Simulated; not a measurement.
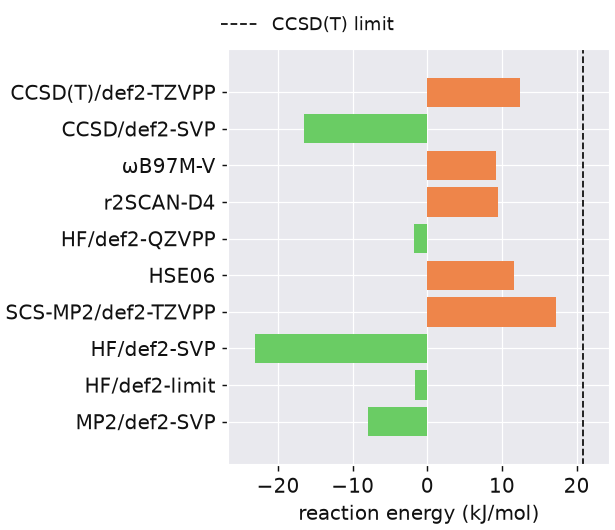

Electronic reaction energy of CH₅NTe (NC[TeH]) + SiH₄O (O[SiH3]) → CH₇NOSi (NCO[SiH3]) + H₂Te ([TeH2]) (SMILES in brackets) at several levels (functionals in def2-TZVPP unless a basis is named), isolated molecules at PBE0-D4 triple-zeta geometries, minima by their frequencies, no zero-point or thermal terms. The line is frozen-core CCSD(T) at the basis limit (MP2 extrapolated from triple and quadruple zeta, plus CCSD(T) less MP2 in a smaller set). No dispersion term is added to HSE06. The distance of CCSD(T)/def2-TZVPP, CCSD/def2-SVP, SCS-MP2/def2-TZVPP, HF/def2-SVP and MP2/def2-SVP to the limit includes basis error. Core potentials past Kr. The limit lies 8.4 kJ/mol from CCSD(T)/def2-TZVPP, so the line itself is uncertain by a part of that.

Q: Which level comes closest to the line (CCSD(T) limit), and which misses most?

A: Closest SCS-MP2/def2-TZVPP (17.2 kJ/mol), against 20.9 kJ/mol; farthest HF/def2-SVP (−23.2 kJ/mol).

Q: Give the values.

A:
| level | kJ/mol | less CCSD(T) limit |
| --- | --- | --- |
| CCSD(T)/def2-TZVPP | 12.5 | −8.4 |
| CCSD/def2-SVP | −16.6 | −37.5 |
| ωB97M-V | 9.2 | −11.6 |
| r2SCAN-D4 | 9.5 | −11.4 |
| HF/def2-QZVPP | −1.7 | −22.6 |
| HSE06 | 11.7 | −9.2 |
| SCS-MP2/def2-TZVPP | 17.2 | −3.7 |
| HF/def2-SVP | −23.2 | −44.1 |
| HF/def2-limit | −1.6 | −22.5 |
| MP2/def2-SVP | −8.0 | −28.9 |
| CCSD(T) limit | 20.9 | 0.0 |

Note: outer-core shells are correlated without core-valence functions, which makes the correlated values less sure; spin-orbit coupling is left out, and with Te it can shift these values; one conformer of each flexible molecule.
